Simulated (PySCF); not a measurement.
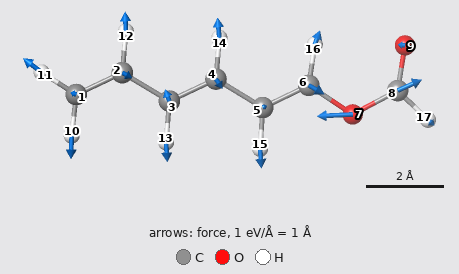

Starting geometry of C$_{7}$H$_{8}$O$_{2}$ with the computed forces as blue arrows. The picture is a ball-and-stick view, seen face on.

The start comes from GFN2-xTB.

Level of theory: PySCF 2.14.0, density-fitted response routines, PBE0-D3(BJ)/def2-SVP geometry optimisation, gas phase. 

Is this structure relaxed? If not, where do the atoms go?

It isn't relaxed: the largest force vector, on O7, is 0.94 eV/Å. The final displacements follow the starting forces only in part (cosine between the two patterns 0.50). Over 6 geometry steps the energy falls by 4.97 kJ/mol. H11 moves most after the best rigid fit: 0.044 Å. By element the largest moves are H 0.044 Å, C 0.031 Å, O 0.003 Å. Some distances before and after: O7–C8 1.328 → 1.346 Å, C1–H10 1.078 → 1.094 Å, C2–H12 1.082 → 1.097 Å, C1–C2 1.332 → 1.343 Å. The run took of the order of 4 core-minutes on a shared host.
